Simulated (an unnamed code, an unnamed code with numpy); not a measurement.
# TePb: Seebeck coefficient, 900 K against p-type doping, fitted and tested on a withheld row

System: TePb, 1 Pb and 1 Te in the cell, space group Fm-3m. Cell as run: a = 4.622, b = 4.622, c = 4.622 Å, angles 60.0, 60.0, 60.0°, 2 atoms. From the study “TePb: band edges, effective masses and transport”.

Method: DFT r2SCAN, scalar-relativistic, plane waves, PAW; PAW set soft_1 (unnamed code). Settings shared by all rows: cutoff 500 eV. At 300 K and 1e18 cm⁻³ the holes give a Lorenz number of 2.53e-8 V²/K², against 1.86e-8 for one parabolic band: non-parabolic or further bands raise it, and so does an edge that the interpolation resolves poorly, so the value is rough. Semilocal functionals usually give gaps that are too small, and light masses that are too light along with them. Spin–orbit coupling is left out, which can shift and split bands of the heavier elements.

Boltzmann transport in rigid bands with a constant relaxation time, without phonon drag. Mean of the diagonal.

Results; the value marked ? is withheld:

```tsv
p-type doping (cm⁻³)	Seebeck coefficient, 900 K (μV/K)
1.000e17	418.7
1.000e18	721.6
3.000e18	?
1.000e19	539.6
3.000e19	447.6
1.000e20	351.3
3.000e20	270.6
1.000e21	190.9
```

What Seebeck coefficient, 900 K should the row at p-type doping = 3.000e18 cm⁻³ hold? Fit a suitable law to the other rows.

**Law.** For a non-degenerate semiconductor the Seebeck coefficient moves by (k/e) ln 10 = 198 μV/K for each decade of carriers, a straight line in log10 n. Only rows with |S| over 200 μV/K (a picked bound, near the onset of degeneracy) and past any maximum of |S| are used. In symbols, S = c0 + c1 log10 n, with Seebeck coefficient, 900 K in μV/K.

**Fit.** Least squares on 4 rows: the means are 19.7385 for log10 n and 402.275 for the value; the sums about the means are Sxx = 1.22753 and Sxy = -223.839. So c1 = Sxy/Sxx = -182.349 and c0 = 402.275 − c1 × 19.7385 = 4001.57.

```tsv
p-type doping (cm⁻³)	log10 n	computed	fit	computed − fit
1.000e19	19	539.6	536.94	2.66
3.000e19	19.477	447.6	449.96	-2.36
1.000e20	20	351.3	354.59	-3.29
3.000e20	20.477	270.6	267.61	2.99
```

The slope is -182 μV/K a decade, 92 % of the non-degenerate 198.

**Prediction.** At p-type doping = 3.000e18 cm⁻³, log10 n = 18.477, so the law predicts 632.31 μV/K. The computed value is 640.8 μV/K, 8.49 above the prediction (1.3 % of it). The row lies beyond the fitted rows, so this is an extrapolation. The miss is 3 times the rms residual of the fit, 2.85.

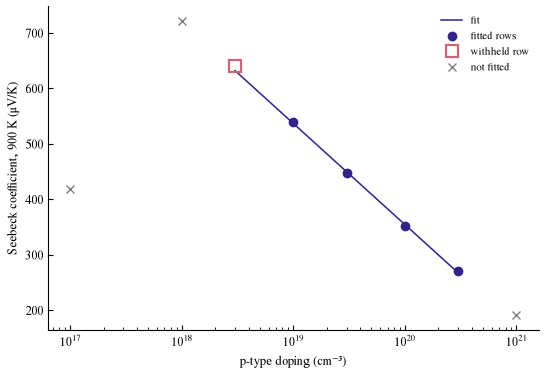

The rows, the fitted law and the withheld row.

Measured cost of this study's runs, whether or not they are used above (unnamed code, r2SCAN, TePb, 2 atoms, k-mesh 6×6×6, cutoff 500 eV), all on 4 threads of Intel Xeon at 2.50GHz (Skylake/Cascade Lake), shared host:

| run | dense mesh | runs | wall time |
| --- | --- | --- | --- |
| SCF | – | 1 | 4 s |
| cell relaxation | – | 2 | 9.4 to 15 s each |
| SCF, dense-mesh levels and bands, from a saved state | 16×16×16 | 1 | 11 s |
| SCF and states at listed k-points, from a saved state | – | 2 | 4 to 11 s each |

Each time is that of one step. Some steps read the files of earlier runs, which need not all be listed here.

[Launcher and loader lines and one remark on files are left out of these logs.]

[Logs are printed without paths, hosts, clocks, repeated set-up lines and the standing remarks that a program may print on its own settings, such as how far it seeks lower states.]

[Hosts, paths, dates, database ids (printed as entryN), source tags and the programs' standing remarks are cut or masked in the printed files.]
